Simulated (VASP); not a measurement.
# Which face does Pt expose?

Aim: compare the low-index faces of Pt at one level of theory.

Calculated with VASP 6.6.1; PBEsol; plane waves and PAW (Pt).

## Step 1: The starting structure

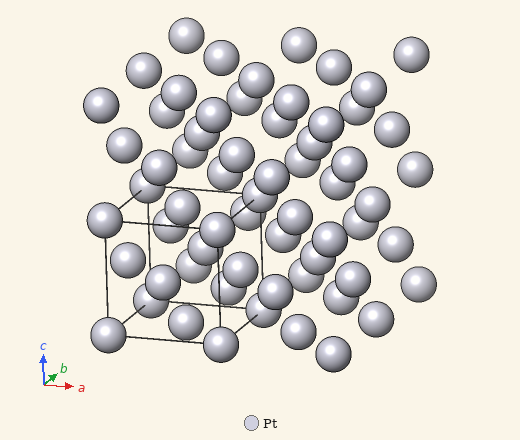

Start, viewed slightly off an axis; platinum light grey. 2×2×2 cells are drawn. This picture shows the conventional cell, with its axes. Some periodic images of atoms are drawn too.

Coordinates:

```cif
data_structure
_symmetry_space_group_name_H-M 'Fm-3m'
_symmetry_Int_Tables_number 225
_cell_length_a 3.9200
_cell_length_b 3.9200
_cell_length_c 3.9200
_cell_angle_alpha 90.000
_cell_angle_beta 90.000
_cell_angle_gamma 90.000
_cell_volume 60.24
loop_
_atom_site_label
_atom_site_type_symbol
_atom_site_symmetry_multiplicity
_atom_site_Wyckoff_symbol
_atom_site_fract_x
_atom_site_fract_y
_atom_site_fract_z
_atom_site_occupancy
Pt1 Pt 4 a 0.00000 0.00000 0.00000 1
```

## Step 2: The bulk reference, job relaxation, k-mesh 17×17×17

The bulk crystal is relaxed first, so that the slabs are cut at this functional's lattice.

The input, INCAR:

```
SYSTEM = Pt
PREC = Accurate
ENCUT = 420
EDIFF = 1E-06
NELM = 120
ISMEAR = 1
SIGMA = 0.15
LREAL = .FALSE.
ALGO = Normal
GGA = PS
NBANDS = 11
LORBIT = 11
LWAVE = .FALSE.
LCHARG = .FALSE.
KPAR = 4
IBRION = 2
NSW = 30
ISIF = 3
EDIFFG = -0.01
POTIM = 0.4
```

The input, POSCAR:

```
Pt
1.0
    0.0000000000      1.9600000000      1.9600000000
    1.9600000000      0.0000000000      1.9600000000
    1.9600000000      1.9600000000      0.0000000000
Pt
1
Direct
    0.0000000000      0.0000000000      0.0000000000
```

The input, KPOINTS:

```
Automatic mesh
0
Gamma
17 17 17
0 0 0
```

Potentials, in the order of the species: Pt (PBE family, release 64).

Command:

```sh
$ mpirun -np 4 vasp_std
```

The program printed:

```text
[banner, memory and clock lines left out]
running    4 mpi-ranks, on    1 nodes
 distrk:  each k-point on    1 cores,    4 groups
 distr:  one band on    1 cores,    1 groups

 POSCAR found type information on POSCAR Pt
 POSCAR found :  1 types and       1 ions
|                                                                             |
|               ----> ADVICE to this user running VASP <----                  |
|                                                                             |
|     You enforced a specific xc type in the INCAR file but a different       |
|     [... a line on the potential file left out ...]
|     I HOPE YOU KNOW WHAT YOU ARE DOING!                                     |
|                                                                             |

 LDA part: xc-table for (Slater+PW92), standard interpolation
 POSCAR, INCAR and KPOINTS ok, starting setup
 FFT: planning ... GRIDC
 FFT: planning ... GRID_SOFT
 FFT: planning ... GRID
 WAVECAR not read
 entering main loop
       N       E                     dE             d eps       ncg     rms          rms(c)
DAV:   1     0.307360216704E+02    0.30736E+02   -0.46411E+03  3857   0.696E+02
DAV:   2    -0.697388491560E+01   -0.37710E+02   -0.35984E+02  4197   0.157E+02
DAV:   3    -0.741657676811E+01   -0.44269E+00   -0.44047E+00  4209   0.160E+01
DAV:   4    -0.741828629854E+01   -0.17095E-02   -0.17094E-02  4182   0.118E+00
DAV:   5    -0.741829972018E+01   -0.13422E-04   -0.13421E-04  4263   0.963E-02    0.134E+01
DAV:   6    -0.701515929946E+01    0.40314E+00   -0.92604E-01  3918   0.759E+00    0.680E+00
DAV:   7    -0.697011598957E+01    0.45043E-01   -0.16218E-01  4164   0.306E+00    0.255E+00
DAV:   8    -0.696611375425E+01    0.40022E-02   -0.66423E-03  3993   0.736E-01    0.673E-01
DAV:   9    -0.696581813328E+01    0.29562E-03   -0.22666E-04  4047   0.137E-01    0.359E-02
DAV:  10    -0.696582231648E+01   -0.41832E-05   -0.41530E-06  4578   0.143E-02    0.681E-03
DAV:  11    -0.696582253421E+01   -0.21774E-06   -0.46087E-08  2223   0.195E-03
   1 F= -.69658225E+01 E0= -.69652694E+01  d E =-.696582E+01
 curvature:   0.00 expect dE= 0.000E+00 dE for cont linesearch  0.000E+00
 trial: gam= 0.00000 g(F)=  0.000E+00 g(S)=  0.701E-03 ort = 0.000E+00 (trialstep = 0.100E+01)
 search vector abs. value=  0.701E-03
 bond charge predicted
       N       E                     dE             d eps       ncg     rms          rms(c)
DAV:   1    -0.697238819421E+01   -0.65659E-02   -0.14378E-01  3774   0.354E+00    0.597E-01
DAV:   2    -0.696579418820E+01    0.65940E-02   -0.17476E-02  3780   0.101E+00    0.228E-01
DAV:   3    -0.696540121423E+01    0.39297E-03   -0.18252E-03  4178   0.309E-01    0.118E-01
DAV:   4    -0.696543004172E+01   -0.28827E-04   -0.78393E-05  4044   0.602E-02    0.935E-03
DAV:   5    -0.696542919885E+01    0.84287E-06   -0.20981E-06  4123   0.127E-02
   2 F= -.69654292E+01 E0= -.69648797E+01  d E =0.393335E-03
 trial-energy change:    0.000393  1 .order    0.000399   -0.000701    0.001500
 step:   0.3221(harm=  0.3186)  dis= 0.00000  next Energy=    -6.965936 (dE=-0.113E-03)
 bond charge predicted
       N       E                     dE             d eps       ncg     rms          rms(c)
DAV:   1    -0.696916834354E+01   -0.37383E-02   -0.65949E-02  3768   0.240E+00    0.395E-01
DAV:   2    -0.696610363285E+01    0.30647E-02   -0.83115E-03  3765   0.692E-01    0.161E-01
DAV:   3    -0.696593171744E+01    0.17192E-03   -0.76980E-04  4173   0.200E-01    0.867E-02
DAV:   4    -0.696593835954E+01   -0.66421E-05   -0.31637E-05  4040   0.364E-02    0.298E-03
DAV:   5    -0.696593835825E+01    0.12880E-08   -0.44481E-07  3790   0.525E-03
   3 F= -.69659384E+01 E0= -.69653863E+01  d E =-.115824E-03
 curvature:  -0.16 expect dE=-0.621E-07 dE for cont linesearch -0.621E-07
 trial: gam= 0.00000 g(F)=  0.820E-64 g(S)=  0.390E-06 ort =-0.165E-04 (trialstep = 0.864E+00)
 search vector abs. value=  0.390E-06
 reached required accuracy - stopping structural energy minimisation
```

Wall time 10 s (4 MPI ranks of AMD EPYC 7R43, shared host); peak memory 0.47 GiB; 39 s of CPU time.

The logs omit lines about the potential files and the build; timing stands in the text.

Parts of OUTCAR (step 2):

```text
ion  position               nearest neighbor table
   1  0.000  0.000  0.000-

  LATTYP: Found a face centered cubic cell.
 ALAT       =     3.9200000000

 Subroutine GETGRP returns: Found 48 space group operations
 (whereof 48 operations were pure point group operations)

The static configuration has the point symmetry O_h .

 Found    165 irreducible k-points:

   k-points           NKPTS =    165   k-points in BZ     NKDIM =    165   number of bands    NBANDS=     11

   dimension x,y,z NGX =    20 NGY =   20 NGZ =   20
   dimension x,y,z NGXF=    40 NGYF=   40 NGZF=   40

   ENCUT  =  420.0 eV  30.87 Ry    5.56 a.u.   4.63  4.63  4.63*2*pi/ulx,y,z

   NELECT =      10.0000    total number of electrons

 k-points in reciprocal lattice and weights: Automatic mesh
   0.00000000  0.00000000  0.00000000       0.000
   0.05882353  0.00000000  0.00000000       0.002
   0.11764706  0.00000000  0.00000000       0.002
   0.17647059  0.00000000  0.00000000       0.002
   0.23529412  0.00000000  0.00000000       0.002
   0.29411765  0.00000000  0.00000000       0.002
   0.35294118  0.00000000  0.00000000       0.002
   0.41176471  0.00000000  0.00000000       0.002
   0.47058824  0.00000000  0.00000000       0.002
[...]
-0.29411765  0.47058824  0.17647059       0.005
  -0.29411765  0.47058824  0.23529412       0.005

 average (electrostatic) potential at core
       1 -62.7529

 E-fermi :  11.1710

 k-point     1 :       0.0000    0.0000    0.0000
  band No.  band energies     occupation
    ...
      2       7.3461      2.00000
      3       7.3461      2.00000
      4       7.3461      2.00000
      5       9.5492      2.00000
      6       9.5492      2.00000
      7      25.7924      0.00000
      8      30.7752      0.00000
      9      30.7752      0.00000
     10      30.7752      0.00000
     11      36.0890      0.00000

 k-point     2 :       0.0588    0.0000    0.0000
  band No.  band energies     occupation
    ...
      2       7.2824      2.00000
      3       7.4023      2.00000
      4       7.4023      2.00000
      5       9.5172      2.00000
      6       9.5172      2.00000
      7      26.0122      0.00000
      8      30.0295      0.00000
      9      30.9915      0.00000
     10      30.9915      0.00000
     11      36.9120      0.00000

 k-point     3 :       0.1176    0.0000    0.0000
  band No.  band energies     occupation
    ...
      2       7.1220      2.00000
      3       7.5468      2.00000
      4       7.5468      2.00000
      5       9.4520      2.00000
      6       9.4520      2.00000
      7      26.6037      0.00000
      8      28.5083      0.00000
      9      31.6181      0.00000
     10      31.6181      0.00000
     11      37.5959      0.00000

  Total        0.0018356      0.0018356      0.0018356      0.0000000      0.0000000     -0.0000000
  in kB        0.1958584      0.1958584      0.1958584      0.0000000      0.0000000     -0.0000000
  external PRESSURE =       0.1958584 kB  Pullay stress =       0.0000000 kB

  energy-cutoff  :      420.00
  volume of cell :       15.02
      direct lattice vectors                 reciprocal lattice vectors
     0.000000000  1.958103475  1.958103475    -0.255349120  0.255349120  0.255349120
     1.958103475 -0.000000000  1.958103475     0.255349120 -0.255349120  0.255349120
     1.958103475  1.958103475 -0.000000000     0.255349120  0.255349120 -0.255349120

 POSITION                                       TOTAL-FORCE (eV/Angst)
 -----------------------------------------------------------------------------------
      0.00000      0.00000      0.00000        -0.000000      0.000000     -0.000000
 -----------------------------------------------------------------------------------
    total drift:                               -0.000000     -0.000000     -0.000000

  FREE ENERGIE OF THE ION-ELECTRON SYSTEM (eV)
  ---------------------------------------------------
  free  energy   TOTEN  =        -6.9659383583 eV

  energy  without entropy=       -6.9642821362  energy(sigma->0) =       -6.96538628

 reached required accuracy - stopping structural energy minimisation

 total charge
# of ion       s       p       d       tot
------------------------------------------
    1        0.635   0.620   8.039   9.294

[... 3 further parts left out ...]
```

The PAW data sets were made with PBE, which is usual practice but a small mismatch for other functionals. The run keeps the 48 symmetry operations of its start, so it cannot find a distortion of lower symmetry.

Little changed from the start: no atom moved by 0.005 Å and no cell edge by 0.1 %.

This step gave:

```yaml
electronic_cycles: 21
electrons: 10
free_energy_toten: -6.966 eV
energy_at_zero_smearing: -6.965 eV
fermi_energy: 11.17 eV
metallic: yes
```

The run ended after 3 ionic steps, 0.000 eV below its first step, once forces and stress met EDIFFG = -0.01.

Energy at zero smearing: -6.96539 eV.

## Step 3: The bulk reference, job self-consistent run, k-mesh 20×20×20

The input, INCAR:

```
SYSTEM = Pt
PREC = Normal
ENCUT = 320
EDIFF = 1E-06
NELM = 120
ISMEAR = 1
SIGMA = 0.15
LREAL = .FALSE.
ALGO = Fast
GGA = PS
NBANDS = 11
LORBIT = 11
LWAVE = .FALSE.
LCHARG = .FALSE.
KPAR = 4
```

The input, POSCAR:

```
Pt
1.0
    0.0000000000      1.9581034749      1.9581034749
    1.9581034749      0.0000000000      1.9581034749
    1.9581034749      1.9581034749      0.0000000000
Pt
1
Direct
    0.0000000000      0.0000000000      0.0000000000
```

The input, KPOINTS:

```
Automatic mesh
0
Gamma
20 20 20
0 0 0
```

Command:

```sh
$ mpirun -np 4 vasp_std
```

The program printed:

```text
[banner, memory and clock lines left out]
running    4 mpi-ranks, on    1 nodes
 distrk:  each k-point on    1 cores,    4 groups
 distr:  one band on    1 cores,    1 groups

 POSCAR found type information on POSCAR Pt
 POSCAR found :  1 types and       1 ions
 [... a notice as in an earlier step ...]

 LDA part: xc-table for (Slater+PW92), standard interpolation
 POSCAR, INCAR and KPOINTS ok, starting setup
 FFT: planning ... GRIDC
 FFT: planning ... GRID_SOFT
 FFT: planning ... GRID
 WAVECAR not read
 entering main loop
       N       E                     dE             d eps       ncg     rms          rms(c)
DAV:   1     0.193727351436E+02    0.19373E+02   -0.40178E+03  6761   0.547E+02
DAV:   2    -0.715833044086E+01   -0.26531E+02   -0.25463E+02  6534   0.129E+02
DAV:   3    -0.741598823501E+01   -0.25766E+00   -0.25628E+00  6562   0.116E+01
DAV:   4    -0.741697925574E+01   -0.99102E-03   -0.99096E-03  6484   0.857E-01
DAV:   5    -0.741698690613E+01   -0.76504E-05   -0.76492E-05  6600   0.694E-02    0.134E+01
RMM:   6    -0.701524821309E+01    0.40174E+00   -0.40086E-01  5670   0.533E+00    0.689E+00
RMM:   7    -0.697131248031E+01    0.43936E-01   -0.74466E-02  5947   0.245E+00    0.256E+00
RMM:   8    -0.696744407457E+01    0.38684E-02   -0.83059E-03  5975   0.767E-01    0.652E-01
RMM:   9    -0.696711467126E+01    0.32940E-03   -0.84829E-04  6462   0.239E-01    0.447E-02
RMM:  10    -0.696713073390E+01   -0.16063E-04   -0.13727E-04  6491   0.793E-02    0.529E-02
RMM:  11    -0.696713168478E+01   -0.95088E-06   -0.17592E-05  6607   0.284E-02    0.161E-02
RMM:  12    -0.696713184161E+01   -0.15684E-06   -0.68645E-06  6045   0.203E-02
   1 F= -.69671318E+01 E0= -.69671754E+01  d E =0.130757E-03
```

The job ended after 3.4 s (4 MPI ranks; peak memory 0.35 GiB).

From OUTCAR (step 3):

```text
  LATTYP: Found a face centered cubic cell.
 ALAT       =     3.9162069498

The static configuration has the point symmetry O_h .

 Found    256 irreducible k-points:

   k-points           NKPTS =    256   k-points in BZ     NKDIM =    256   number of bands    NBANDS=     11

   dimension x,y,z NGX =    12 NGY =   12 NGZ =   12
   dimension x,y,z NGXF=    24 NGYF=   24 NGZF=   24

   ENCUT  =  320.0 eV  23.52 Ry    4.85 a.u.   4.04  4.04  4.04*2*pi/ulx,y,z

   NELECT =      10.0000    total number of electrons

 E-fermi :  11.1883

 k-point     1 :       0.0000    0.0000    0.0000
  band No.  band energies     occupation
    ...
      2       7.3512      2.00000
      3       7.3512      2.00000
      4       7.3512      2.00000
      5       9.5540      2.00000
      6       9.5540      2.00000
      7      25.7923      0.00000
      8      30.7740      0.00000
      9      30.7740      0.00000
     10      30.7740      0.00000
     11      36.0900      0.00000

 k-point     2 :       0.0500    0.0000    0.0000
  band No.  band energies     occupation
    ...
      2       7.3049      2.00000
      3       7.3924      2.00000
      4       7.3924      2.00000
      5       9.5304      2.00000
      6       9.5304      2.00000
      7      25.9524      0.00000
      8      30.2148      0.00000
      9      30.9307      0.00000
     10      30.9307      0.00000
     11      36.7126      0.00000

  Total       -0.0931368     -0.0931368     -0.0931368     -0.0000000      0.0000000      0.0000000
  in kB       -9.9379066     -9.9379066     -9.9379066     -0.0000000      0.0000000      0.0000000
  external PRESSURE =      -9.9379066 kB  Pullay stress =       0.0000000 kB

  energy-cutoff  :      320.00
  volume of cell :       15.02
      direct lattice vectors                 reciprocal lattice vectors
     0.000000000  1.958103475  1.958103475    -0.255349120  0.255349120  0.255349120
     1.958103475  0.000000000  1.958103475     0.255349120 -0.255349120  0.255349120
     1.958103475  1.958103475  0.000000000     0.255349120  0.255349120 -0.255349120

 POSITION                                       TOTAL-FORCE (eV/Angst)
 -----------------------------------------------------------------------------------
      0.00000      0.00000      0.00000         0.000000     -0.000000     -0.000000
 -----------------------------------------------------------------------------------
    total drift:                               -0.000000     -0.000000      0.000000

  FREE ENERGIE OF THE ION-ELECTRON SYSTEM (eV)
  ---------------------------------------------------
  free  energy   TOTEN  =        -6.9671318416 eV

  energy  without entropy=       -6.9672625986  energy(sigma->0) =       -6.96717543

 total charge
# of ion       s       p       d       tot
------------------------------------------
    1        0.635   0.621   8.035   9.291

[... 2 parts as in an earlier step ...]

[... 6 further parts left out ...]
```

This step gave:

- electronic cycles: 12
- free energy (TOTEN): -6.967 eV
- Fermi energy: 11.19 eV

Energy at zero smearing: -6.96718 eV.

The run ends at a pressure of -0.99 GPa.

(Continued in part 2 of 5.)

[Lines on the potential files, build, host, timing and source positions are cut from VASP's logs without a mark.]

[Logs are printed without paths, hosts, clocks, repeated set-up lines and the standing remarks that a program may print on its own settings, such as how far it seeks lower states.]

[Hosts, paths, dates, database ids (printed as entryN), source tags and the programs' standing remarks are cut or masked in the printed files.]

[Runs that stopped without an error message from VASP are left out.]

[In band tables of VASP the shares of atoms and orbitals are scaled to a sum of 1 inside the atoms' spheres.]
